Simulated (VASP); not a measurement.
# How biaxial strain in the (001) plane changes TiC (Fm-3m)

How do stress and energy of TiC follow biaxial strain in the (001) plane?

Calculated with VASP 6.6.1; PBEsol; plane waves and PAW (Ti_sv, C), in the first sound run; inputs show where later runs differ.

## 1. The structure

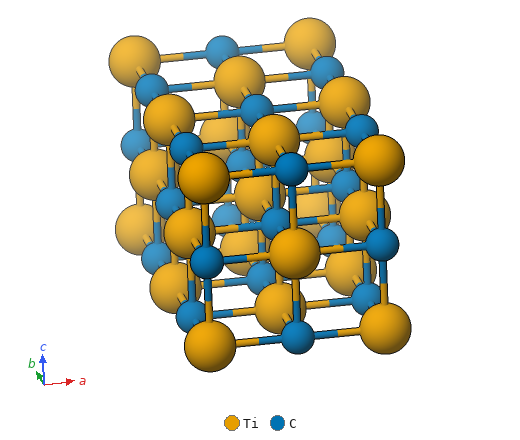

Start, viewed slightly off an axis; titanium orange, carbon blue. 1×2×1 cells are drawn. This picture shows the conventional cell, with its axes. Some periodic images of atoms are drawn too.

## 2. Relax the crystal, PBEsol

The series starts from the cell that this level prefers, so that zero strain is near zero stress.

This step took 2 runs in a row; the last is shown.

Level: PBEsol; plane waves and PAW (Ti_sv, C).

Contents of INCAR:

```
SYSTEM = TiC
PREC = Accurate
ENCUT = 600
EDIFF = 1E-07
NELM = 120
ISMEAR = 1
SIGMA = 0.15
LREAL = .FALSE.
ALGO = Normal
GGA = PS
NBANDS = 14
LASPH = .TRUE.
LORBIT = 11
LWAVE = .FALSE.
LCHARG = .FALSE.
KPAR = 8
IBRION = 2
NSW = 40
ISIF = 3
EDIFFG = -0.005
POTIM = 0.4
```

Contents of POSCAR:

```
TiC
1.0
    0.0000000000      2.1470886977      2.1470886977
    2.1470886977      0.0000000000      2.1470886977
    2.1470886977      2.1470886977      0.0000000000
Ti C
1 1
Direct
    0.0000000000      0.0000000000      0.0000000000
    0.5000000000      0.5000000000      0.5000000000
```

Contents of KPOINTS:

```
Automatic mesh
0
Gamma
20 20 20
0 0 0
```

The projector-augmented-wave data sets are Ti_sv and C (PBE family, release 64).

Launch:

```sh
$ mpirun -np 8 vasp_std
```

Output:

```text
[banner, memory and clock lines left out]
running    8 mpi-ranks, on    1 nodes
[...]
|                                                                             |
|           W    W    AA    RRRRR   N    N  II  N    N   GGGG   !!!           |
|           W    W   A  A   R    R  NN   N  II  NN   N  G    G  !!!           |
|           W    W  A    A  R    R  N N  N  II  N N  N  G       !!!           |
|           W WW W  AAAAAA  RRRRR   N  N N  II  N  N N  G  GGG   !            |
|           WW  WW  A    A  R   R   N   NN  II  N   NN  G    G                |
|           W    W  A    A  R    R  N    N  II  N    N   GGGG   !!!           |
|                                                                             |
|     For optimal performance we recommend to set                             |
|       NCORE = 2 up to number-of-cores-per-socket                            |
|     NCORE specifies how many cores store one orbital (NPAR=cpu/NCORE).      |
|     This setting can greatly improve the performance of VASP for DFT.       |
[...]
|     You enforced a specific xc type in the INCAR file but a different       |
|     [... a line on the potential file left out ...]
|     I HOPE YOU KNOW WHAT YOU ARE DOING!                                     |
|                                                                             |

 LDA part: xc-table for (Slater+PW92), standard interpolation
 POSCAR, INCAR and KPOINTS ok, starting setup
[...]
entering main loop
       N       E                     dE             d eps       ncg     rms          rms(c)
DAV:   1     0.128758397856E+03    0.12876E+03   -0.89206E+03  7168   0.152E+03
DAV:   2    -0.161525327652E+02   -0.14491E+03   -0.13664E+03  7618   0.373E+02
DAV:   3    -0.247793462358E+02   -0.86268E+01   -0.83980E+01  9460   0.877E+01
DAV:   4    -0.251529872345E+02   -0.37364E+00   -0.37326E+00  8992   0.165E+01
[...]
DAV:  14    -0.198028185803E+02    0.54550E-06   -0.46293E-07  8934   0.840E-03    0.229E-03
DAV:  15    -0.198028184677E+02    0.11256E-06   -0.81612E-08  6444   0.475E-03    0.114E-03
DAV:  16    -0.198028184564E+02    0.11355E-07   -0.65489E-08  4194   0.303E-03
   1 F= -.19802818E+02 E0= -.19802883E+02  d E =-.198028E+02
[...]
reached required accuracy - stopping structural energy minimisation
```

Elapsed: 9.4 s, on 8 MPI ranks of Intel Xeon 6975P-C (Granite Rapids), shared host; peak memory 1.6 GiB; 58 s of CPU time.

The logs omit lines about the potential files and the build; timing stands in the text.

OUTCAR, selected parts (step 2):

```text
  Total       -0.0007929     -0.0007929     -0.0007929     -0.0000000     -0.0000000     -0.0000000
  in kB       -0.0641755     -0.0641755     -0.0641755     -0.0000000     -0.0000000     -0.0000000
  external PRESSURE =      -0.0641755 kB  Pullay stress =       0.0000000 kB

 POSITION                                       TOTAL-FORCE (eV/Angst)
 -----------------------------------------------------------------------------------
      0.00000      0.00000      0.00000         0.000000      0.000000     -0.000000
      2.14709      2.14709      2.14709        -0.000000     -0.000000      0.000000
 -----------------------------------------------------------------------------------
    total drift:                                0.000000     -0.000000     -0.000000

  FREE ENERGIE OF THE ION-ELECTRON SYSTEM (eV)
  ---------------------------------------------------
  free  energy   TOTEN  =       -19.8028184564 eV

  energy  without entropy=      -19.8030115352  energy(sigma->0) =      -19.80288282

 reached required accuracy - stopping structural energy minimisation

[... 3 further parts left out ...]
[key lines of the parts left out:]
E-fermi :   9.6147
```

Read from the output:

* energy(sigma→0) of the program: -19.8029 eV
* stress, compression positive: xx, yy, zz -0.01, -0.01, -0.01 GPa
* volume: 19.796 Å³
* ionic steps: 1

## 3. Strain along the normal, PBEsol

One member in full: the plane is strained by -2 %, and the strain along the normal is moved by secant steps until the normal stress is under 0.012 GPa or five steps are spent; the atoms relax at each step.

This step took 3 runs, each at a new trial strain with the atoms of the one before; the last is shown.

Level: PBEsol; plane waves and PAW (Ti_sv, C); cell typed or built by script.

INCAR: that of step 2 with these lines changed.

```diff
@@ -15,7 +15,7 @@
 LCHARG = .FALSE.
-KPAR = 8
-IBRION = 2
-NSW = 40
-ISIF = 3
-EDIFFG = -0.005
-POTIM = 0.4
+KPAR = 2
+IBRION = 1
+NSW = 25
+ISIF = 2
+EDIFFG = -0.004
+POTIM = 0.3
```

Contents of POSCAR:

```
TiC
1.0
    0.0000000000      2.1041469240      2.1667769770
    2.1041469240      0.0000000000      2.1667769770
    2.1041469240      2.1041469240      0.0000000000
Ti C
1 1
Direct
    0.0000000000      0.0000000000      0.0000000000
    0.5000000000      0.5000000000      0.5000000000
```

KPOINTS is that of step 2.

Launch:

```sh
$ mpirun -np 2 vasp_std
```

Output:

```text
[banner, memory and clock lines left out]
running    2 mpi-ranks, on    1 nodes
[...]
[... a notice as in an earlier step ...]

 LDA part: xc-table for (Slater+PW92), standard interpolation
 POSCAR, INCAR and KPOINTS ok, starting setup
[...]
entering main loop
       N       E                     dE             d eps       ncg     rms          rms(c)
DAV:   1     0.127271438381E+03    0.12727E+03   -0.88956E+03 17972   0.153E+03
DAV:   2    -0.162637895573E+02   -0.14354E+03   -0.13498E+03 19040   0.373E+02
DAV:   3    -0.246854548247E+02   -0.84217E+01   -0.82073E+01 23604   0.868E+01
DAV:   4    -0.250332374374E+02   -0.34778E+00   -0.34746E+00 22652   0.160E+01
[...]
DAV:  13    -0.197690906321E+02    0.62497E-05   -0.17544E-05 24872   0.576E-02    0.386E-03
DAV:  14    -0.197690905283E+02    0.10382E-06   -0.72184E-07 23000   0.136E-02    0.332E-03
DAV:  15    -0.197690904401E+02    0.88176E-07   -0.91606E-08 14520   0.292E-03
   1 F= -.19769090E+02 E0= -.19769067E+02  d E =-.197691E+02
 BRION: g(F)=  0.866E-60 g(S)=  0.000E+00
 reached required accuracy - stopping structural energy minimisation
```

Wall time 58 s (2 MPI ranks); peak memory 0.61 GiB; 97 s of CPU time.

Parts of OUTCAR (step 3):

```text
  Total        1.6720704      1.6720704     -0.0009017      0.0000000      0.0000000     -0.0000000
  in kB      139.6268089    139.6268089     -0.0752936      0.0000000      0.0000000     -0.0000000
  external PRESSURE =      93.0594414 kB  Pullay stress =       0.0000000 kB

 POSITION                                       TOTAL-FORCE (eV/Angst)
 -----------------------------------------------------------------------------------
      0.00000      0.00000      0.00000         0.000000     -0.000000      0.000000
      2.10415      2.10415      2.16678        -0.000000      0.000000     -0.000000
 -----------------------------------------------------------------------------------
    total drift:                                0.000000     -0.000000     -0.000000

  FREE ENERGIE OF THE ION-ELECTRON SYSTEM (eV)
  ---------------------------------------------------
  free  energy   TOTEN  =       -19.7690904401 eV

  energy  without entropy=      -19.7690215226  energy(sigma->0) =      -19.76906747

[... 1 part as in an earlier step ...]

[... 3 further parts left out ...]
[key lines of the parts left out:]
E-fermi :   9.9985
```

Read from the output:

```
energy(sigma→0) of the program : -19.7691 eV
stress, compression positive   : xx, yy, zz 13.96, 13.96, -0.01 GPa
ionic steps                    : 1
```

## 4. The table

The other members went through these steps as far as the tables show, with the same cutoff and, step by step, the same mesh; 25 runs are not shown. The session took 0.87 core hours (wall time by ranks) on a shared machine.

```
in-plane strain (%)  strain along the normal (%)  in-plane stress, tension positive (GPa)  energy above the unstrained row (meV/atom)
             -2.000                        0.917                                  -13.963                                      16.908
             -1.500                        0.679                                        ?                                           ?
             -1.000                        0.444                                   -6.595                                       4.193
             -0.500                        0.219                                   -3.212                                       1.081
                  0                        0.000                                    0.006                                       0.000
              0.500                       -0.216                                    3.041                                       0.856
              1.000                       -0.427                                    5.909                                       3.548
              1.500                       -0.634                                    8.617                                       7.978
              2.000                       -0.836                                   11.162                                      14.066
```

## 5. Stress from the known rows

Fitting a parabola to the 8 known rows (e: strain in %) gives stress = − 0.3515 e² + 6.273 e + 0.004671 in GPa; the residuals are 0.015 GPa r.m.s.

For the withheld row, e = -1.5, the fit gives -10.196 GPa.

## 6. Prediction against calculation

The calculation gives -10.184 GPa, so the prediction is 0.012 GPa too low, within twice the residual of the fit.

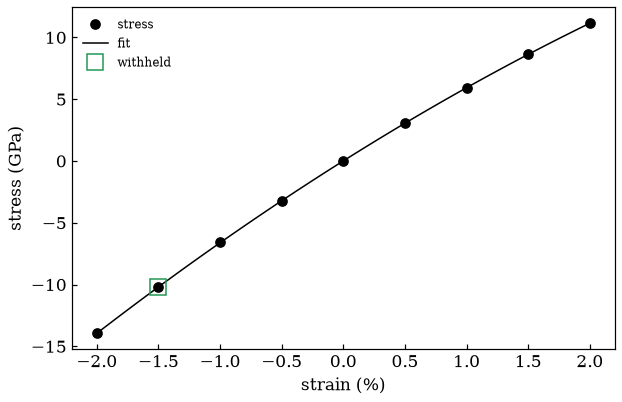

The rows, the fit and the withheld row.

Slopes at zero strain, from cubics through all rows: strain ratio -0.436, stress over strain 625 GPa.

## 7. What came out

```
error of the predicted stress      : -0.012 GPa
ratio of normal to in-plane strain : -0.436
biaxial modulus                    : 625 GPa
```

In words: As a check, the curvature of the energy gives 626 GPa for the same modulus (energy per volume = M × strain²), 0 % from the slope of the stress. The energy also has a linear term worth 0.16 GPa that the stress column lacks, a mark of the finite basis or of the smearing. These are static values: temperature and zero-point motion are left out. In a metal the slopes also depend on mesh and smearing, which were held through the series.

[Lines on the potential files, build, host, timing and source positions are cut from VASP's logs without a mark.]

[Logs are printed without paths, hosts, clocks, repeated set-up lines and the standing remarks that a program may print on its own settings, such as how far it seeks lower states.]

[Hosts, paths, dates, database ids (printed as entryN), source tags and the programs' standing remarks are cut or masked in the printed files.]

[In band tables of VASP the shares of atoms and orbitals are scaled to a sum of 1 inside the atoms' spheres.]
